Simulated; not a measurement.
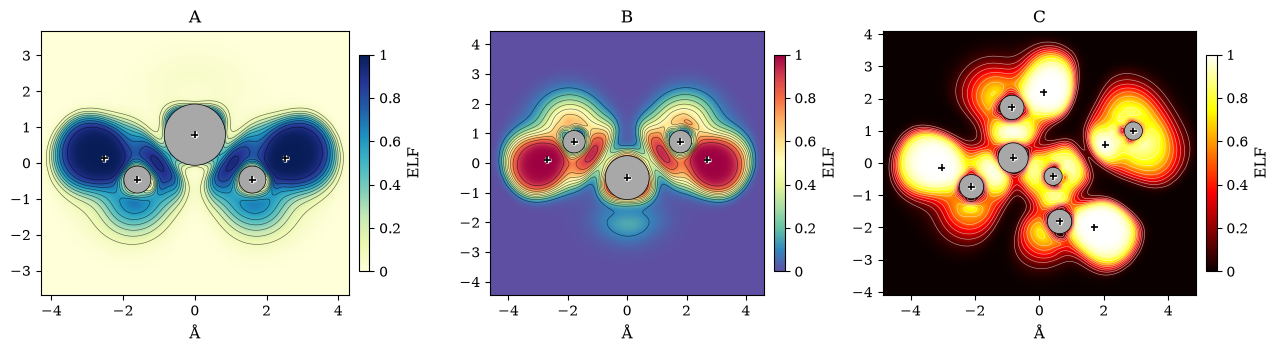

The ELF of 3 systems, each on a plane through atoms (crosses mark nuclei in the plane; grey discs cover the cores).

Theory: RKS PBE0-D4/def2-TZVPP.

System 1: C₂H₆Cl₂Ti (SMILES [CH3][Ti]([CH3])([Cl])[Cl]), the plane of atoms Ti2, C3 and H9. Geometry: PBE0-D4/def2-TZVP.

```xyz
11

C    -1.6188    0.2293    0.2420
Ti    0.2187    0.5535   -0.5689
C     1.4117   -0.8148    0.3495
Cl    0.1259    0.0641   -2.7045
Cl    0.8882    2.5573    0.0190
H    -1.5685    0.3886    1.3236
H    -2.3343    0.9302   -0.1994
H    -1.9310   -0.7975    0.0277
H     2.4329   -0.7130   -0.0311
H     1.4025   -0.6342    1.4289
H     1.0382   -1.8207    0.1338
```

System 2: C₃H₁₁BO₂, the plane of atoms O2, B3 and C5. Geometry: PBE0-D4/def2-TZVP; at this geometry the atoms fall into two loosely joined parts.

```yaml
atoms:
  - { symbol: C, position_ang: [-0.1423, -1.7070, 0.8407] }
  - { symbol: O, position_ang: [-0.1347, -0.3155, 0.5813] }
  - { symbol: B, position_ang: [0.1958, 0.2107, -0.6368] }
  - { symbol: C, position_ang: [0.5843, -0.7295, -1.8360] }
  - { symbol: C, position_ang: [0.1602, 1.7725, -0.7481] }
  - { symbol: O, position_ang: [-0.7047, 1.1891, 2.9521] }
  - { symbol: H, position_ang: [0.8391, -2.1486, 0.6514] }
  - { symbol: H, position_ang: [-0.8859, -2.2171, 0.2231] }
  - { symbol: H, position_ang: [-0.3970, -1.8444, 1.8915] }
  - { symbol: H, position_ang: [0.7703, -0.1801, -2.7597] }
  - { symbol: H, position_ang: [-0.1942, -1.4742, -2.0362] }
  - { symbol: H, position_ang: [1.4903, -1.3017, -1.6026] }
  - { symbol: H, position_ang: [1.1178, 2.1500, -1.1228] }
  - { symbol: H, position_ang: [-0.0653, 2.2758, 0.1938] }
  - { symbol: H, position_ang: [-0.5837, 2.0776, -1.4934] }
  - { symbol: H, position_ang: [-0.4710, 0.7342, 2.1299] }
  - { symbol: H, position_ang: [-1.5981, 1.5077, 2.8118] }
```

System 3: C₃H₁₀NTa (SMILES [CH3][Ta]([CH3])([CH3])=[NH]), the plane of atoms Ta2, C1 and H8. Geometry: PBE0-D4/def2-TZVP; core potentials replace the inner electrons of Ta.

```xyz
15

C    -1.8231    0.9970    0.2975
Ta    0.0831    0.1206   -0.2308
C     1.5907    0.5065    1.2721
C    -0.0958   -1.9905   -0.6689
N     0.6188    0.9092   -1.7108
H    -2.5702    0.8606   -0.4916
H    -2.2099    0.5299    1.2144
H    -1.7391    2.0742    0.4782
H     1.7296    1.5785    1.4480
H     2.5658    0.0988    0.9839
H     1.2987    0.0422    2.2248
H    -0.8341   -2.1804   -1.4557
H    -0.4140   -2.5352    0.2314
H     0.8524   -2.4220   -1.0068
H     0.9251    1.3599   -2.5564
```

**Match each panel to its system.**

Panel A is system 1, C₂H₆Cl₂Ti: the plane holds C, Ti and H. C–Ti (2.03 Å): the ELF peaks at about 0.90 in the valence shell of C, 0.7 Å from its nucleus, and is about 0.60 at the midpoint. Panel B is system 3, C₃H₁₀NTa: the plane holds C, Ta and H. C–Ta (2.16 Å): the ELF peaks at about 0.95 in the valence shell of C, 0.7 Å from its nucleus, and is about 0.50 at the midpoint. Panel C is system 2, C₃H₁₁BO₂: the plane holds C, O, B and H. B–O (1.37 Å): the ELF peaks at about 0.90 between the atoms (a polar covalent bond).

Timing: 3 timed runs behind this (PBE0-D4/def2-TZVPP single point; inputs of 11 to 17 atoms) took 3 to 6 s of wall time each, on 4 threads of various Arm Neoverse and Intel Xeon processors. Launch command: `dft run in.yaml --threads 4 --pin off --events-out ev --progress --plain --max-ram 11315MiB`. The hosts were shared, and the program was a development build.
